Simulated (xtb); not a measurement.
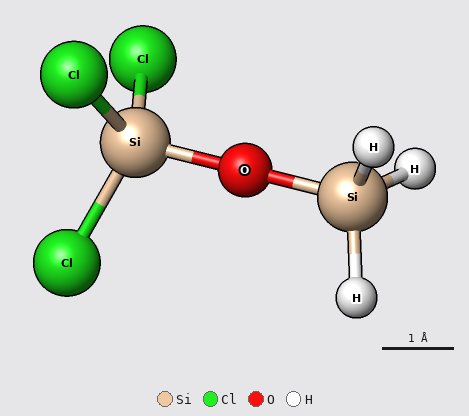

*The structure as given in the input (ball-and-stick view, seen at a tilt).*

**Run report: Si2H3Cl3O, calculation of the molecule and its ions**

Si2H3Cl3O ((Cl)3Si-O-SiH3), computed with GFN1-xTB (xtb 6.7.1).

The geometry was optimised with GFN1-xTB.

**Output**
```
* xtb version 6.7.1
   ID    Z sym.   atoms
    1   14 si     1, 6
    2   17 cl     2-4
    3    8 o      5
    4    1 h      7-9

           -------------------------------------------------
          |                Calculation Setup                |
           -------------------------------------------------

          program call               : xtb coord --gfn 1 --vipea --acc 100 --input xcontrol
          coordinate file            : coord
          omp threads                :                     1

           -------------------------------------------------
          |                 G F N 1 - x T B                 |
           -------------------------------------------------

      * Hamiltonian:
        H0-scaling (s, p, d)           1.850000    2.250000    2.000000
        zeta-weighting                 0.000000
      * Dispersion:
        s8                             2.400000
        a1                             0.630000
        a2                             5.000000
        s9                             0.000000
      * Repulsion:
        kExp                           1.500000
        rExp                           1.000000
      * Coulomb:
        alpha                          2.000000
        third order                    atomic
        anisotropic                    false
      * Halogen bond correction:
        rad-scale                      1.300000
        damping                        0.440000

          ...................................................
          :                      SETUP                      :
          :.................................................:
          :  # basis functions                  60          :
          :  # atomic orbitals                  55          :
          :  # shells                           23          :
          :  # electrons                        38          :
          :  # halogen bonds                     3          :
          :  max. iterations                   250          :
          :  Hamiltonian                  GFN1-xTB          :
          :  restarted?                      false          :
          :  GBSA solvation                  false          :
          :  PC potential                    false          :
          :  electronic temp.          300.0000000     K    :
          :  accuracy                  100.0000000          :
          :  -> integral cutoff          0.2000000E+02      :
          :  -> integral neglect         0.1000000E-05      :
          :  -> SCF convergence          0.1000000E-03 Eh   :
          :  -> wf. convergence          0.2000000E-02 e    :
          :  Broyden damping             0.4000000          :
          :  net charge                          0          :
          :  unpaired electrons                  0          :
          ...................................................

 iter      E             dE          RMSdq      gap      omega  full diag
   1    -23.2309070 -0.232309E+02  0.747E+00    6.62       0.0  T
   2    -23.2455804 -0.146734E-01  0.424E+00    6.97       1.0  T
   3    -23.2363912  0.918920E-02  0.105E+00    7.08       1.0  T
   4    -23.2483492 -0.119580E-01  0.350E-01    7.15       1.0  T
   5    -23.2492755 -0.926340E-03  0.599E-02    7.20       1.0  T
   6    -23.2492883 -0.127264E-04  0.219E-02    7.21       1.5  T
   7    -23.2492887 -0.392280E-06  0.722E-03    7.21       4.6  T
   8    -23.2492887 -0.452401E-07  0.164E-03    7.21      20.3  T

   *** convergence criteria satisfied after 8 iterations ***

         #    Occupation            Energy/Eh            Energy/eV
      -------------------------------------------------------------
         1        2.0000           -0.9152190             -24.9044
       ...           ...                  ...                  ...
        13        2.0000           -0.4793784             -13.0446
        14        2.0000           -0.4793777             -13.0445
        15        2.0000           -0.4658284             -12.6758
        16        2.0000           -0.4658277             -12.6758
        17        2.0000           -0.4592306             -12.4963
        18        2.0000           -0.4507824             -12.2664
        19        2.0000           -0.4507816             -12.2664 (HOMO)
        20                         -0.1857792              -5.0553 (LUMO)
        21                         -0.1516552              -4.1267
        22                         -0.1473792              -4.0104
        23                         -0.1473774              -4.0103
        24                         -0.1247204              -3.3938
       ...                                ...                  ...
        55                          1.4331261              38.9973
      -------------------------------------------------------------
                  HL-Gap            0.2650024 Eh            7.2111 eV
             Fermi-level           -0.3182804 Eh           -8.6608 eV

 SCC (total)                   0 d,  0 h,  0 min,  0.044 sec
 SCC setup                      ...        0 min,  0.000 sec (  0.463%)
 Dispersion                     ...        0 min,  0.000 sec (  0.195%)
 classical contributions        ...        0 min,  0.000 sec (  0.094%)
 integral evaluation            ...        0 min,  0.011 sec ( 25.841%)
 iterations                     ...        0 min,  0.011 sec ( 23.829%)
 molecular gradient             ...        0 min,  0.021 sec ( 48.463%)
 printout                       ...        0 min,  0.000 sec (  1.055%)

         :::::::::::::::::::::::::::::::::::::::::::::::::::::
         ::                     SUMMARY                     ::
         :::::::::::::::::::::::::::::::::::::::::::::::::::::
         :: total energy             -23.156389245148 Eh    ::
         :: gradient norm              0.000053200114 Eh/a0 ::
         :: HOMO-LUMO gap              7.211081999011 eV    ::
         ::.................................................::
         :: SCC energy               -23.249288702005 Eh    ::
         :: -> electrostatic           0.031421539088 Eh    ::
         :: repulsion energy           0.097916329778 Eh    ::
         :: dispersion energy         -0.005016872921 Eh    ::
         :: halogen bond corr.         0.000000000000 Eh    ::
         :: add. restraining           0.000000000000 Eh    ::
         :: total charge              -0.000000000000 e     ::
         :::::::::::::::::::::::::::::::::::::::::::::::::::::

           -------------------------------------------------
          |        vertical delta SCC IP calculation        |
           -------------------------------------------------

 iter      E             dE          RMSdq      gap      omega  full diag
   1    -22.6716503 -0.226717E+02  0.143E+00    7.21       0.0  T
   2    -22.6704775  0.117276E-02  0.224E+00    5.70       1.0  T
   3    -22.6852745 -0.147970E-01  0.189E+00    6.42       1.0  T
   4    -22.6990217 -0.137472E-01  0.104E+00    7.05       1.0  T
   5    -22.6742795  0.247422E-01  0.163E+00    7.02       1.0  T
   6    -22.7136747 -0.393953E-01  0.538E-01    7.10       1.0  T
   7    -22.6941542  0.195205E-01  0.113E+00    6.92       1.0  T
   8    -22.6843822  0.977198E-02  0.126E+00    7.10       1.0  T
   9    -22.7175975 -0.332153E-01  0.190E-01    7.07       1.0  T
  10    -22.7173942  0.203335E-03  0.218E-01    7.06       1.0  T
  11    -22.7177620 -0.367880E-03  0.162E-01    7.09       1.0  T
  12    -22.7180933 -0.331271E-03  0.107E-01    7.09       1.0  T
  13    -22.7183116 -0.218312E-03  0.399E-02    7.08       1.0  T
  14    -22.7182861  0.254911E-04  0.515E-02    7.08       1.0  T
  15    -22.7182665  0.196736E-04  0.603E-02    7.08       1.0  T
  16    -22.7183324 -0.659157E-04  0.223E-02    7.08       1.5  T
  17    -22.7183375 -0.510577E-05  0.158E-02    7.08       2.1  T
  18    -22.7183415 -0.402967E-05  0.749E-03    7.08       4.4  T
     SCC iter.                  ...        0 min,  0.022 sec
     gradient                   ...        0 min,  0.021 sec
------------------------------------------------------------------------
empirical IP shift (eV):    4.8455
delta SCC IP (eV):    9.6023
------------------------------------------------------------------------
           -------------------------------------------------
          |        vertical delta SCC EA calculation        |
           -------------------------------------------------

 iter      E             dE          RMSdq      gap      omega  full diag
   1    -23.2903256 -0.232903E+02  0.270E+00    0.89       0.0  T
   2    -23.2627774  0.275482E-01  0.226E+00    0.77       1.0  T
   3    -23.3262620 -0.634846E-01  0.181E+00    0.62       1.0  T
   4    -23.3392998 -0.130378E-01  0.851E-01    0.42       1.0  T
   5    -23.3341699  0.512996E-02  0.805E-01    0.53       1.0  T
   6    -23.3404236 -0.625374E-02  0.172E-01    0.41       1.0  T
   7    -23.3404742 -0.506005E-04  0.982E-02    0.41       1.0  T
   8    -23.3405138 -0.396131E-04  0.353E-02    0.40       1.0  T
   9    -23.3405172 -0.342193E-05  0.112E-02    0.40       3.0  T
  10    -23.3405183 -0.109713E-05  0.251E-03    0.40      13.3  T
     SCC iter.                  ...        0 min,  0.012 sec
     gradient                   ...        0 min,  0.021 sec
------------------------------------------------------------------------
empirical EA shift (eV):    4.8455
delta SCC EA (eV):   -2.3630
------------------------------------------------------------------------
           -------------------------------------------------
          |                Property Printout                |
           -------------------------------------------------

    * Orbital Energies and Occupations

         #    Occupation            Energy/Eh            Energy/eV
      -------------------------------------------------------------
         1        2.0000           -0.7513983             -20.4466
       ...           ...                  ...                  ...
         8        2.0000           -0.3861731             -10.5083
         9        2.0000           -0.3650520              -9.9336
        10        2.0000           -0.3554338              -9.6718
        11        2.0000           -0.3554336              -9.6718
        12        2.0000           -0.3347274              -9.1084
        13        2.0000           -0.3306790              -8.9982
        14        2.0000           -0.3306785              -8.9982
        15        2.0000           -0.3206598              -8.7256
        16        2.0000           -0.3206593              -8.7256
        17        2.0000           -0.3158239              -8.5940
        18        2.0000           -0.2776290              -7.5547
        19        2.0000           -0.2776281              -7.5546
        20        0.9996           -0.0047158              -0.1283 (HOMO)
        21        0.0004            0.0099372               0.2704 (LUMO)
        22                          0.0297811               0.8104
        23                          0.0297831               0.8104
        24                          0.0544216               1.4809
        25                          0.0544236               1.4809
        26                          0.0618172               1.6821
        27                          0.1109886               3.0202
        28                          0.1109887               3.0202
        29                          0.1172239               3.1898
        30                          0.1172241               3.1898
        31                          0.1190489               3.2395
       ...                                ...                  ...
        55                          1.6186504              44.0457
      -------------------------------------------------------------
                  HL-Gap            0.0146530 Eh            0.3987 eV
             Fermi-level           -0.0692806 Eh           -1.8852 eV

  Mulliken/CM5 charges         n(s)   n(p)   n(d)
     1si    0.47345  0.33430   0.998  1.347  1.181
     2cl   -0.23938 -0.19128   1.888  5.308  0.043
     3cl   -0.23938 -0.19128   1.888  5.308  0.043
     4cl   -0.23938 -0.19128   1.888  5.308  0.043
     5o    -0.36764 -0.38572   1.640  4.727  0.000
     6si   -0.06894 -0.32867   1.094  2.164  0.811
     7h    -0.10624 -0.01535   1.106  0.000  0.000
     8h    -0.10624 -0.01535   1.106  0.000  0.000
     9h    -0.10624 -0.01535   1.106  0.000  0.000

Wiberg/Mayer (AO) data.
largest (>0.10) Wiberg bond orders for each atom

 ---------------------------------------------------------------------------
     #   Z sym  total        # sym  WBO       # sym  WBO       # sym  WBO
 ---------------------------------------------------------------------------
     1  14 si   5.143 --     5 o    1.243     2 cl   1.235     3 cl   1.235
                             4 cl   1.235     6 si   0.186
     2  17 cl   1.418 --     1 si   1.235
     3  17 cl   1.418 --     1 si   1.235
     4  17 cl   1.418 --     1 si   1.235
     5   8 o    2.549 --     1 si   1.243     6 si   1.226
     6  14 si   4.559 --     5 o    1.226     8 h    0.953     9 h    0.953
                             7 h    0.953     1 si   0.186
     7   1 h    0.987 --     6 si   0.953
     8   1 h    0.987 --     6 si   0.953
     9   1 h    0.987 --     6 si   0.953
 ---------------------------------------------------------------------------

Topologies differ in total number of bonds
Writing topology from bond orders to xtbtopo.mol

 dipole moment from electron density (au)
     X       Y       Z
  -0.3848  -0.4125   0.2569  total (Debye):    1.576

           -------------------------------------------------
          | TOTAL ENERGY              -23.247618884159 Eh   |
          | GRADIENT NORM               0.094035014196 Eh/α |
          | HOMO-LUMO GAP               0.398729338037 eV   |
           -------------------------------------------------

------------------------------------------------------------------------
------------------------------------------------------------------------
 total:
 *  cpu-time:     0 d,  0 h,  0 min,  0.164 sec
 * ratio c/w:     0.995 speedup
 SCF:
 *  cpu-time:     0 d,  0 h,  0 min,  0.143 sec
 * ratio c/w:     0.994 speedup
```

**Standard error**
```
normal termination of xtb
```

The run was set up as follows.

**Input (coord)**
```
$coord
     -1.878935788454     -2.013805541969      1.254154537130  si
     -2.272301178556     -1.122194961848      4.941747199464  cl
     -0.335331900815     -5.478127062678      0.849356303974  cl
     -5.225432885293     -1.794899667692     -0.562760439914  cl
      0.088817127857      0.095185504897     -0.059280708530  o
      2.013937822797      2.158482974070     -1.344256678753  si
      4.382671725493      0.888719299150     -1.864951815132  h
      0.857519920833      3.063151561712     -3.654787016810  h
      2.369055156137      4.203450099834      0.440759721308  h
$end
```

**File xcontrol**
```
$chrg 0
$spin 0
$end
```

Command:
```bash
xtb coord --gfn 1 --vipea --acc 100 --input xcontrol | tee run.log
```

**Key numbers**

```csv
quantity,value
outcome,converged
electrons treated,38
total energy,−23.156389 hartree
dispersion energy,−0.005017 hartree
basis functions,60
hardware,"1 thread of Intel Xeon @ 2.50GHz (Skylake/Cascade Lake), 189 GiB of memory available, shared host"
peak memory,0.073 GiB
```

Settings noted for this run: method = gfn1-xtb; task = vipea; x = {"accuracy": 100}; geo = {"prev": "A"}. These settings are looser than, or depart from, a standard set-up, so the numbers are not reference values for this system.
